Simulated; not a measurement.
# CoAl/LiH/CoAl, plane by plane

A film of LiH between CoAl on both sides, with empty space beyond the electrodes. The atoms were relaxed with PBE.

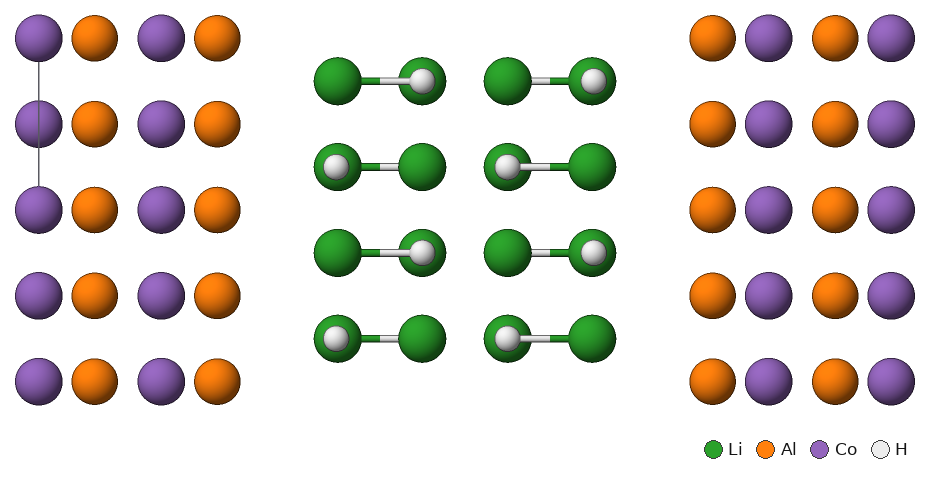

LiH has the rock-salt structure here. Left to right the picture shows four planes of CoAl, four planes that hold Li and H, and four planes of CoAl. From its first to its last plane the LiH film measures 6.00 Å. On both sides the electrode's nearest plane stands 2.80 Å away. To share one net in the plane, the materials are stretched (+) or compressed (−) along the interface: CoAl by −0.3 % and LiH by +0.2 %.

| plane | atoms | distance to the next (Å) |
| --- | --- | --- |
| 1 | 2 Co | 1.31 |
| 2 | 2 Al | 1.56 |
| 3 | 2 Co | 1.31 |
| 4 | 2 Al | 2.80 |
| 5 | 2 H and 2 Li | 2.00 |
| 6 | 2 H and 2 Li | 2.00 |
| 7 | 2 H and 2 Li | 2.00 |
| 8 | 2 H and 2 Li | 2.80 |
| 9 | 2 Al | 1.31 |
| 10 | 2 Co | 1.56 |
| 11 | 2 Al | 1.31 |
| 12 | 2 Co |  |

Cost of the run (relaxation of atoms, PBE, LiAlCoH, 32 atoms, k-mesh 6×6×1, cutoff 420 eV): 6.6 s of wall time on 1 × NVIDIA GB200 with 8 threads of Arm Neoverse V2, shared host.
